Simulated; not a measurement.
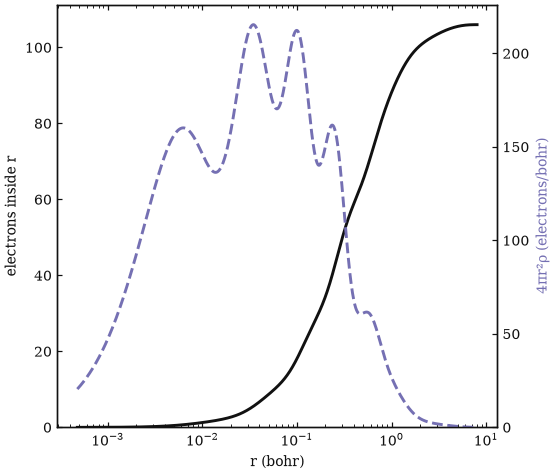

The Db⁻ ion; electrons: [Rn] 5f14 6d4 7s2. It sits in a hard spherical wall of radius 8 bohr. Method: scalar-relativistic Kohn-Sham, LDA (Slater exchange, Perdew-Wang correlation), spin-unpolarised, spherical densities, point nucleus; computed with the in-house radial solver.

```
Z 105
configuration [Rn] 5f14 6d4 7s2 7p0 6f0 7d0
relativity scalar-relativistic
functional lda,pw
spin unpolarised
nucleus point
wall 8 bohr
c 137.035999084
```

The plot shows the number of electrons inside radius r (solid) and the radial density 4πr²ρ (dashed).

Read the plot.

Answer. The count levels off at 106 electrons. Half of them lie within 0.328 bohr, 90 % within 1.37 bohr and 99 % within 4.13 bohr. The radial density has minima at 0.0137, 0.0613, 0.171 and 0.467 bohr, where the count stands at 1.8, 10.6, 30.3 and 63.2; these part the shells that the density resolves.

The run behind this took 0.19 s on one thread (processor not recorded).
